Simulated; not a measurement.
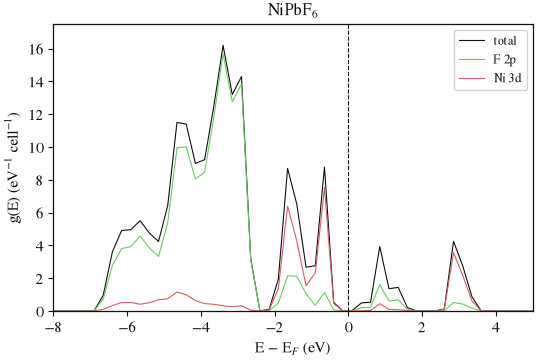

Describe the figure.

Density of states of NiPbF6, space group P1 (No. 1), 8 atoms in the cell, a cell with substituted atoms. Level of theory: DFT with r2SCAN, PAW plane waves, spin-orbit coupling, 4×4×4 k mesh, 500 eV cutoff, Fermi-Dirac smearing of 0.1 eV. Energies are counted from the Fermi level. The partial curves are projected on Löwdin-orthogonalised atomic shells.

Over the range shown, the centre of the Ni 3d weight lies 1.2 eV below the Fermi level, and about 80 % of the shell is filled. The tallest peak in the window is at −3.4 eV; by projected weight it is F 2p almost alone.

Gaps of Fe, Co and Ni magnets come out somewhat low on these PAW datasets. The run is magnetic, with a net spin moment of 2.0 μB a cell, so time reversal doesn't pair the spinor levels. The structure was built from a prototype or by substitution, so it need not be a known phase. The atoms aren't at rest in this cell (largest force 1.8 eV/Å), so the relaxed material can differ. The cell is at −5 GPa in this functional.

Cost: the run behind this (8 atoms in its input) took 4.4 min on 4 threads (processor not recorded). The program was a development build.
